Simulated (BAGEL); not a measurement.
**CH3CuS (SMILES C[S][Cu]) at HF/cc-pVDZ (density fitting with qzvpp-jkfit)**

What is the energy change on altering one bond length of CH3CuS at HF/cc-pVDZ (density fitting with qzvpp-jkfit)? 

Program for the calculation: BAGEL 1.2.2.

9 further runs of the same task are left out: 6 that didn't finish, 3 set aside as unsound or not needed. Runs told in other sessions of the task aren't counted.

### Step 1. The system as given

The species is CH3CuS (6 atoms), meant as a singlet with charge 0. SMILES: `C[S][Cu]`. The shape is that of a PBE0-D4/def2-TZVP optimisation.

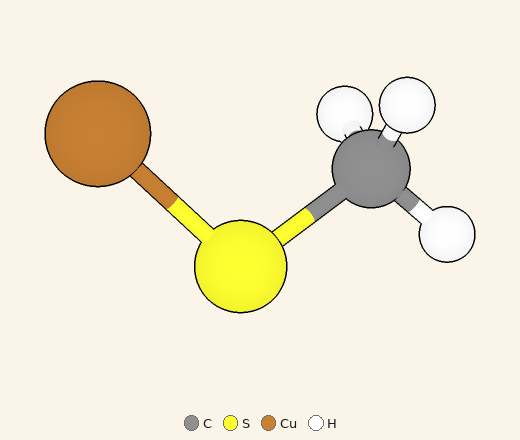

Viewed from a chosen angle; carbon grey, sulfur yellow, copper orange, hydrogen white.

### Step 2. A single-point energy at HF/cc-pVDZ (density fitting with qzvpp-jkfit)

Contents of input.json:

```json
{ "bagel": [

{
  "title": "molecule",
  "basis": "cc-pvdz.json",
  "df_basis": "qzvpp-jkfit",
  "angstrom": true,
  "geometry": [
    { "atom": "C", "xyz": [      -0.361000,       0.349400,      -0.319400 ] },
    { "atom": "S", "xyz": [       0.131700,      -1.355400,       0.081400 ] },
    { "atom": "Cu", "xyz": [       1.727000,      -1.126700,       1.456800 ] },
    { "atom": "H", "xyz": [      -1.184100,       0.271400,      -1.032500 ] },
    { "atom": "H", "xyz": [       0.446800,       0.908800,      -0.789900 ] },
    { "atom": "H", "xyz": [      -0.718300,       0.888500,       0.557300 ] }
  ]
},

{ "title": "hf" },

{ "title": "print", "file": "orbitals.molden", "orbitals": true }

]}
```

The basis set cc-pVDZ is read from a file made from the Basis Set Exchange's data (not shown).

Launch:

```sh
BAGEL_NUM_THREADS=1 BAGEL input.json > input.out
```

The log of the run:

```text
* using 1 threads per process

  ===============================================================
  ===============================================================

  *** Geometry ***

  { "atom" : "C", "xyz" : [     -0.682191,      0.660270,     -0.603579 ] },
  { "atom" : "S", "xyz" : [      0.248877,     -2.561335,      0.153824 ] },
  { "atom" : "Cu", "xyz" : [      3.263557,     -2.129154,      2.752953 ] },
  { "atom" : "H", "xyz" : [     -2.237625,      0.512872,     -1.951142 ] },
  { "atom" : "H", "xyz" : [      0.844330,      1.717383,     -1.492695 ] },
  { "atom" : "H", "xyz" : [     -1.357390,      1.679022,      1.053144 ] },

  Number of auxiliary basis functions:      521

  Since a DF basis is specified, we compute 2- and 3-index integrals:
    o Being stored without compression. Storage requirement is 0.034 GB

  Number of basis functions:       90
  Number of electrons      :       54

    * METHOD: MOLECULE                             0.32

  *** RHF ***

  === Nuclear Repulsion ===
   206.5998059221

      * DIIS with orbital gradients will be used.

  === RHF iteration (cc-pvdz.json) ===
      0      -2075.44981288          0.04195620           0.11
      1      -2071.69329335          0.12838384           0.11
      2      -2076.10996463          0.00513273           0.11
      3      -2076.12682638          0.00170679           0.11
      4      -2076.12928551          0.00062562           0.11
      5      -2076.13022418          0.00030177           0.10
      6      -2076.13047381          0.00013316           0.08
      7      -2076.13052900          0.00006246           0.08
      8      -2076.13054165          0.00002220           0.08
      9      -2076.13054336          0.00001298           0.09
     10      -2076.13054372          0.00000699           0.09
     11      -2076.13054375          0.00000146           0.09
     12      -2076.13054376          0.00000057           0.09
     13      -2076.13054376          0.00000028           0.09
     14      -2076.13054376          0.00000014           0.09
     15      -2076.13054376          0.00000007           0.10
     16      -2076.13054376          0.00000004           0.09
     17      -2076.13054376          0.00000002           0.09
     18      -2076.13054376          0.00000001           0.09
     19      -2076.13054376          0.00000000           0.09
    * SCF iteration converged.

    * Permanent dipole moment:
           (   -1.500140,    -0.624454,    -1.298764) a.u.

    * METHOD: HF                                   2.23

    * METHOD: PRINT                                0.01

  ===============================================================
```

It took 2.7 s on 1 thread of Arm Neoverse V2, shared host.

### Step 3. The distorted shape, same level

Contents of hf.json:

```json
{ "bagel": [

{
  "title": "molecule",
  "basis": "cc-pvdz.json",
  "df_basis": "qzvpp-jkfit",
  "angstrom": true,
  "geometry": [
    { "atom": "C", "xyz": [   -0.434916,    0.605159,   -0.379529 ] },
    { "atom": "S", "xyz": [    0.131700,   -1.355400,    0.081400 ] },
    { "atom": "Cu", "xyz": [    1.727000,   -1.126700,    1.456800 ] },
    { "atom": "H", "xyz": [   -1.258016,    0.527159,   -1.092629 ] },
    { "atom": "H", "xyz": [    0.372884,    1.164559,   -0.850029 ] },
    { "atom": "H", "xyz": [   -0.792216,    1.144259,    0.497171 ] }
  ]
},
{
  "title": "hf"
},
{
  "title": "print",
  "file": "orbitals.molden",
  "orbitals": true
}

]}
```

The basis set cc-pVDZ is read from a file made from the Basis Set Exchange's data (not shown).

Launch:

```sh
BAGEL_NUM_THREADS=1 BAGEL hf.json > hf.out
```

The log of the run:

```text
* using 1 threads per process

  ===============================================================
  ===============================================================

  *** Geometry ***

  { "atom" : "C", "xyz" : [     -0.821872,      1.143585,     -0.717206 ] },
  { "atom" : "S", "xyz" : [      0.248877,     -2.561335,      0.153824 ] },
  { "atom" : "Cu", "xyz" : [      3.263557,     -2.129154,      2.752953 ] },
  { "atom" : "H", "xyz" : [     -2.377306,      0.996186,     -2.064770 ] },
  { "atom" : "H", "xyz" : [      0.704649,      2.200698,     -1.606322 ] },
  { "atom" : "H", "xyz" : [     -1.497071,      2.162336,      0.939517 ] },

  Number of auxiliary basis functions:      521

  Since a DF basis is specified, we compute 2- and 3-index integrals:
    o Being stored without compression. Storage requirement is 0.034 GB

  Number of basis functions:       90
  Number of electrons      :       54

    * METHOD: MOLECULE                             0.31

  *** RHF ***

  === Nuclear Repulsion ===
   199.3340209041

      * DIIS with orbital gradients will be used.

  === RHF iteration (cc-pvdz.json) ===
      0      -2075.43161922          0.04200237           0.10
      1      -2071.39996522          0.13216012           0.11
      2      -2076.09005920          0.00559817           0.10
      3      -2076.10933829          0.00189925           0.10
      4      -2076.11223030          0.00067334           0.10
      5      -2076.11325091          0.00031513           0.09
      6      -2076.11351832          0.00014102           0.10
      7      -2076.11357865          0.00006327           0.10
      8      -2076.11359183          0.00002373           0.10
      9      -2076.11359370          0.00001430           0.10
     10      -2076.11359416          0.00000652           0.10
     11      -2076.11359421          0.00000235           0.10
     12      -2076.11359421          0.00000068           0.10
     13      -2076.11359422          0.00000032           0.10
     14      -2076.11359422          0.00000015           0.10
     15      -2076.11359422          0.00000007           0.10
     16      -2076.11359422          0.00000003           0.10
     17      -2076.11359422          0.00000002           0.10
     18      -2076.11359422          0.00000001           0.10
    * SCF iteration converged.

    * Permanent dipole moment:
           (   -1.484769,    -0.679632,    -1.286358) a.u.

    * METHOD: HF                                   2.17

    * METHOD: PRINT                                0.01

  ===============================================================
```

It took 2.7 s on 1 thread of Arm Neoverse V2, shared host.

### Step 4. Summary of results

At HF/cc-pVDZ (density fitting with qzvpp-jkfit):

| quantity | value |
| --- | --- |
| first shape: total energy | -2076.13054 Eh |
| first shape: dipole moment | 5.29 D |
| first shape: HOMO energy | -8.07 eV |
| first shape: LUMO energy | 0.05 eV |
| first shape: HOMO–LUMO gap | 8.12 eV |
| distorted shape: total energy | -2076.11359 Eh |
| distorted shape: dipole moment | 5.28 D |
| distorted shape: HOMO energy | -8.22 eV |
| distorted shape: LUMO energy | 0.06 eV |
| distorted shape: HOMO–LUMO gap | 8.29 eV |
| energy change with the C1–S2 bond stretched from 1.819 to 2.092 Å | 0.461 eV |

In words: With the C1–S2 bond stretched from 1.819 to 2.092 Å the energy rises by 0.46 eV (44.5 kJ/mol). The first shape isn't relaxed at this level, so the change isn't measured from a minimum.
